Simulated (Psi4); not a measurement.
**GaNH$_{3}$Br: single-point calculation**

GaNH$_{3}$Br, SMILES [NH2][GaH][Br], computed with TPSSh/def2-TZVP, RKS (Psi4 1.11).

The geometry comes from this level: PBE0-D4/def2-TZVP.

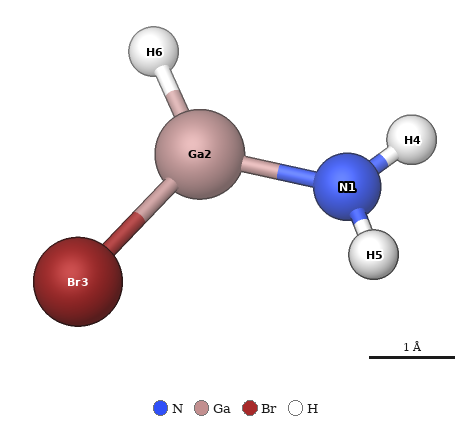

*The structure (ball-and-stick view, seen at a tilt; atoms are numbered from 1 in the order of the input). Sticks mark near contacts.*

**Input (run.py)**
```python
import psi4

psi4.set_memory('1600 MB')
psi4.set_num_threads(1)
psi4.set_output_file('run.log', False)

molecule = psi4.geometry("""
0 1
N     -0.577800     0.217600    -0.823700
Ga     0.349600     0.051800     0.710300
Br     1.605200    -1.863400     0.833300
H     -1.177000     0.995300    -1.039700
H     -0.547200    -0.468200    -1.558400
H      0.347300     1.066900     1.878100
units angstrom
symmetry c1
""")

options = {'basis': 'def2-TZVP', 'scf_type': 'df', 'guess': 'sap'}
psi4.set_options(options)

E, wfn = psi4.energy('tpssh', return_wfn=True)
print('E =', round(E, 9))
for k, v in sorted(psi4.core.scalar_variables().items()):
    print(f'{k:45s} {v:18.10f}')
```

Command:
```bash
python run.py
```

**What the program printed**
```
:18:47:09,11 INFO     [psi4.driver.driver:534] Return energy(): -4555.562220694827

    h
    h
    h

    -----------------------------------------------------------------------

    Memory:     1.5 GiB
    Threads:    1
                ecpint, einsums, f̶o̶r̶t̶e̶, gauxc, gcp, g̶d̶m̶a̶, geometric, g̶p̶u̶_̶d̶f̶c̶c̶,
                i̶n̶t̶e̶g̶r̶a̶t̶o̶r̶x̶x̶, i̶p̶i̶, libefp, m̶d̶i̶, m̶p̶2̶d̶, m̶r̶c̶c̶, ooo,
                o̶p̶e̶n̶f̶e̶r̶m̶i̶o̶n̶p̶s̶i̶4̶, pcmsolver, p̶s̶i̶4̶f̶o̶c̶k̶c̶i̶, p̶s̶i̶x̶a̶s̶,
                p̶y̶e̶i̶n̶s̶u̶m̶s̶, r̶e̶s̶p̶, s̶i̶m̶i̶n̶t̶, s̶n̶s̶m̶p̶2̶,
                v̶2̶r̶d̶m̶_̶c̶a̶s̶s̶c̶f̶

   => Loading Basis Set <=

    Name: DEF2-TZVP
    Role: ORBITAL
    Keyword: BASIS

         ---------------------------------------------------------
                                   SCF
                              RKS Reference
                        1 Threads,   1525 MiB Core
         ---------------------------------------------------------

  ==> Geometry <==

    Molecular point group: c1
    Full point group: C1

    Geometry (in Angstrom), charge = 0, multiplicity = 1:

       Center              X                  Y                   Z               Mass
    ------------   -----------------  -----------------  -----------------  -----------------
         N           -1.434820993282     1.059670455814    -1.445160747871    14.003074004430
         GA          -0.507420993282     0.893870455814     0.088839252129    68.925573500000
         BR           0.748179006718    -1.021329544186     0.211839252129    78.918337600000
         H           -2.034020993282     1.837370455814    -1.661160747871     1.007825032230
         H           -1.404220993282     0.373870455814    -2.179860747871     1.007825032230
         H           -0.509720993282     1.908970455814     1.256639252129     1.007825032230

  Running in c1 symmetry.

  Rotational constants: A =      0.47350  B =      0.06376  C =      0.05619 [cm^-1]
  Rotational constants: A =  14195.25607  B =   1911.46929  C =   1684.62524 [MHz]
  Nuclear repulsion =  399.768308307591724

  Charge       = 0
  Multiplicity = 1
  Electrons    = 76
  Nalpha       = 38
  Nbeta        = 38

  ==> Algorithm <==

  SCF Algorithm Type is DF.
  DIIS enabled.
  MOM disabled.
  Fractional occupation disabled.
  Guess Type is SAP.
  Energy threshold   = 1.00e-06
  Density threshold  = 1.00e-06
  Integral threshold = 1.00e-12

  ==> Primary Basis <==

  Basis Set: DEF2-TZVP
    Blend: DEF2-TZVP
    Number of shells: 55
    Number of basis functions: 145
    Number of Cartesian functions: 164
    Spherical Harmonics?: true
    Max angular momentum: 3

  ==> DFT Potential <==

   => LibXC <=

    Version 7.1.2

   => Composite Functional: TPSSH <=

    TPSSh Hyb-GGA Exchange-Correlation Functional

    Deriv               =              1
    GGA                 =           TRUE
    Meta                =           TRUE

    Exchange Hybrid     =           TRUE
    MP2 Hybrid          =          FALSE

   => Exchange Functionals <=

    0.9000   Tao, Perdew, Staroverov & Scuseria

   => Exact (HF) Exchange <=

    0.1000               HF

   => Correlation Functionals <=

    1.0000   Tao, Perdew, Staroverov & Scuseria

   => LibXC Density Thresholds  <==

    XC_HYB_MGGA_XC_TPSSH:  1.00E-15

   => Molecular Quadrature <=

    Radial Scheme          =       TREUTLER
    Pruning Scheme         =           NONE
    Nuclear Scheme         =       TREUTLER

    Blocking Scheme        =         OCTREE
    BS radius alpha        =              1
    Pruning alpha          =              1
    Radial Points          =             75
    Spherical Points       =            302
    Total Points           =         129753
    Total Blocks           =           1028
    Max Points             =            256
    Max Functions          =            138
    Weights Tolerance      =       1.00E-15

   => Loading Basis Set <=

    Name: (DEF2-TZVP AUX)
    Role: JKFIT
    Keyword: DF_BASIS_SCF

  ==> Integral Setup <==

  DFHelper Memory: AOs need 0.108 GiB; user supplied 0.143 GiB.
  SCF_SUBTYPE=INCORE selected. In-core MEM_DF algorithm will be used.
  Using in-core AOs.

  ==> MemDFJK: Density-Fitted J/K Matrices <==

    J tasked:                   Yes
    K tasked:                   Yes
    wK tasked:                   No
    Memory [MiB]:               146
    Algorithm:                 Core
    Schwarz Cutoff:           1E-12
    Mask sparsity (%):       4.0428
    Fitting Condition:        1E-10

   => Auxiliary Basis Set <=

  Basis Set: (DEF2-TZVP AUX)
    Blend: DEF2-UNIVERSAL-JKFIT
    Number of shells: 163
    Number of basis functions: 663
    Number of Cartesian functions: 895
    Spherical Harmonics?: true
    Max angular momentum: 5

  Cached 100.0% of DFT collocation blocks in 0.974 [GiB].

  Minimum eigenvalue in the overlap matrix is 3.7161831657E-03.
  Reciprocal condition number of the overlap matrix is 6.0485939635E-04.
    Using symmetric orthogonalization.

  ==> Pre-Iterations <==

  ==> SAP guess <==

   => Molecular Quadrature <=

    Radial Scheme          =       TREUTLER
    Pruning Scheme         =           NONE
    Nuclear Scheme         =       TREUTLER

    Blocking Scheme        =         OCTREE
    BS radius alpha        =              1
    Pruning alpha          =              1
    Radial Points          =             75
    Spherical Points       =            302
    Total Points           =         129753
    Total Blocks           =           1028
    Max Points             =            256
    Max Functions          =            138
    Weights Tolerance      =       1.00E-15

   -------------------------------------------------------
    Irrep   Nso     Nmo     Nalpha   Nbeta   Ndocc  Nsocc
   -------------------------------------------------------
     A        145     145      38      38      38       0
   -------------------------------------------------------
    Total     145     145      38      38      38       0
   -------------------------------------------------------

  ==> Iterations <==

                           Total Energy        Delta E     RMS |[F,P]|

   @DF-RKS iter   1: -4554.31051895028122   -4.55431e+03   1.12882e-02 ADIIS/DIIS
   @DF-RKS iter   2: -4548.65354201955415    5.65698e+00   1.72094e-02 ADIIS/DIIS
   @DF-RKS iter   3: -4555.44921901341149   -6.79568e+00   2.82671e-03 ADIIS/DIIS
   @DF-RKS iter   4: -4555.53373840807490   -8.45194e-02   1.70938e-03 ADIIS/DIIS
   @DF-RKS iter   5: -4555.55920185037849   -2.54634e-02   5.11445e-04 ADIIS/DIIS
   @DF-RKS iter   6: -4555.56179255184543   -2.59070e-03   2.51090e-04 ADIIS/DIIS
   @DF-RKS iter   7: -4555.56220889199540   -4.16340e-04   4.71490e-05 DIIS
   @DF-RKS iter   8: -4555.56221800017465   -9.10818e-06   2.02821e-05 DIIS
   @DF-RKS iter   9: -4555.56222056740990   -2.56724e-06   3.60653e-06 DIIS
   @DF-RKS iter  10: -4555.56222069482737   -1.27417e-07   6.14780e-07 DIIS
  Energy and wave function converged.

  ==> Post-Iterations <==

   Electrons on quadrature grid:
      Ntotal   =   75.9999932266 ; deviation = -6.773e-06

    Orbital Energies [Eh]
    ---------------------

    Doubly Occupied:

       1A   -482.536936     2A   -372.307383     3A    -62.251836
       4A    -56.037121     5A    -56.035342     6A    -56.035006
       7A    -45.744644     8A    -40.470316     9A    -40.467031
      10A    -40.465239    11A    -14.242463    12A     -8.598738
      13A     -6.417010    14A     -6.411328    15A     -6.410310
      16A     -5.451607    17A     -3.735814    18A     -3.728871
      19A     -3.724460    20A     -2.541229    21A     -2.539667
      22A     -2.538924    23A     -2.534541    24A     -2.534498
      25A     -0.843599    26A     -0.804871    27A     -0.798696
      28A     -0.795875    29A     -0.795247    30A     -0.777070
      31A     -0.723498    32A     -0.477037    33A     -0.455654
      34A     -0.355054    35A     -0.319643    36A     -0.288678
      37A     -0.273940    38A     -0.254874

    Virtual:

      39A     -0.040078    40A     -0.019354    41A      0.020526
      42A      0.075540    43A      0.090652    44A      0.120300
      45A      0.138377    46A      0.169613    47A      0.175201
      48A      0.185851    49A      0.202371    50A      0.207842
      51A      0.236237    52A      0.241681    53A      0.274235
      54A      0.281854    55A      0.320017    56A      0.340912
      57A      0.341111    58A      0.397660    59A      0.407864
      60A      0.423807    61A      0.439429    62A      0.448489
      63A      0.469645    64A      0.498892    65A      0.523912
      66A      0.553480    67A      0.585554    68A      0.741902
      69A      0.775898    70A      0.784650    71A      0.806695
      72A      0.863007    73A      0.897267    74A      0.911702
      75A      0.946005    76A      0.949143    77A      0.985962
      78A      1.008920    79A      1.035245    80A      1.072598
      81A      1.081404    82A      1.207602    83A      1.285901
      84A      1.355920    85A      1.358707    86A      1.379242
      87A      1.408421    88A      1.464096    89A      1.469844
      90A      1.484077    91A      1.537508    92A      1.539659
      93A      1.573989    94A      1.578724    95A      1.625729
      96A      1.632702    97A      1.637766    98A      1.649150
      99A      1.716520   100A      1.782978   101A      1.815745
     102A      1.853647   103A      1.882369   104A      1.927120
     105A      1.953449   106A      2.010864   107A      2.074727
     108A      2.170611   109A      2.242466   110A      2.298087
     111A      2.323790   112A      2.349757   113A      2.354481
     114A      2.388473   115A      2.432856   116A      2.521906
     117A      2.587905   118A      2.637398   119A      2.797620
     120A      2.913832   121A      3.170049   122A      3.185320
     123A      3.336062   124A      3.727069   125A      3.879312
     126A      4.019677   127A      4.033624   128A      4.037522
     129A      4.092893   130A      4.172607   131A      4.229589
     132A      4.302966   133A      4.316648   134A      4.400789
     135A      4.517987   136A      4.614943   137A      4.774346
     138A      4.801199   139A      4.979025   140A      5.069125
     141A      5.391638   142A      5.485717   143A      5.820836
     144A      7.408667   145A     31.829337

    Final Occupation by Irrep:
              A
    DOCC [    38 ]
    NA   [    38 ]
    NB   [    38 ]

  @DF-RKS Final Energy: -4555.56222069482737

   => Energetics <=

    Nuclear Repulsion Energy =            399.7683083075917239
    One-Electron Energy =               -7140.6365626093975152
    Two-Electron Energy =                2342.5911218594610546
    DFT Exchange-Correlation Energy =    -157.2850882524838028
    Empirical Dispersion Energy =           0.0000000000000000
    VV10 Nonlocal Energy =                  0.0000000000000000
    Total Energy =                      -4555.5622206948282837

Computation Completed

Properties will be evaluated at   0.000000,   0.000000,   0.000000 [a0]

Properties computed using the SCF density matrix

 Multipole Moments:

 ------------------------------------------------------------------------------------
     Multipole            Electronic (a.u.)      Nuclear  (a.u.)        Total (a.u.)
 ------------------------------------------------------------------------------------

 L = 1.  Multiply by 2.5417464519 to convert [e a0] to [Debye]
 Dipole X            :          6.0442803           -6.6811182           -0.6368379
 Dipole Y            :         -5.9369966            6.6166013            0.6796047
 Dipole Z            :          4.3862762           -4.7850073           -0.3987312
 Magnitude           :                                                    1.0131198

 ------------------------------------------------------------------------------------

	total time  =         10 seconds =       0.17 minutes
```

**Standard output**
```
E = -4555.562220695
CURRENT ENERGY                                  -4555.5622206948
CURRENT REFERENCE ENERGY                        -4555.5622206948
DD SOLVATION ENERGY                                 0.0000000000
DFT FUNCTIONAL TOTAL ENERGY                     -4555.5622206948
DFT TOTAL ENERGY                                -4555.5622206948
DFT VV10 ENERGY                                     0.0000000000
DFT XC ENERGY                                    -157.2850882525
GRID ELECTRONS ALPHA                               37.9999966133
GRID ELECTRONS BETA                                37.9999966133
GRID ELECTRONS TOTAL                               75.9999932266
NUCLEAR REPULSION ENERGY                          399.7683083076
ONE-ELECTRON ENERGY                             -7140.6365626094
PCM POLARIZATION ENERGY                             0.0000000000
PE ENERGY                                           0.0000000000
SCF ITERATION ENERGY                            -4555.5622206948
SCF ITERATIONS                                     10.0000000000
SCF TOTAL ENERGY                                -4555.5622206948
TWO-ELECTRON ENERGY                              2342.5911218595
XC GRID RADIAL POINTS                              75.0000000000
XC GRID SPHERICAL POINTS                          302.0000000000
XC GRID TOTAL POINTS                           129753.0000000000
```

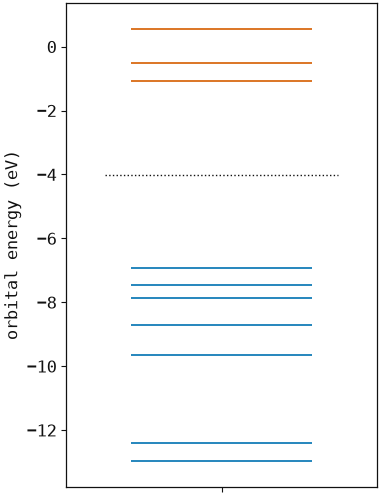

*Orbital energies near the frontier; the dotted line parts filled from empty levels, and levels within 0.02 eV of each other stand side by side.*

Highest filled −6.94 eV, lowest empty −1.09 eV, 5.85 eV apart.

**Summary**

- outcome: converged
- total energy: −4555.562221 hartree
- basis functions: 145
- HOMO: −6.94 eV
- LUMO: −1.09 eV
- dipole moment: 2.58 D
- hardware: 1 thread of Intel Xeon (Granite Rapids), 16 GiB of memory available, shared host
- wall time: 11 s
- peak memory: 1.3 GiB
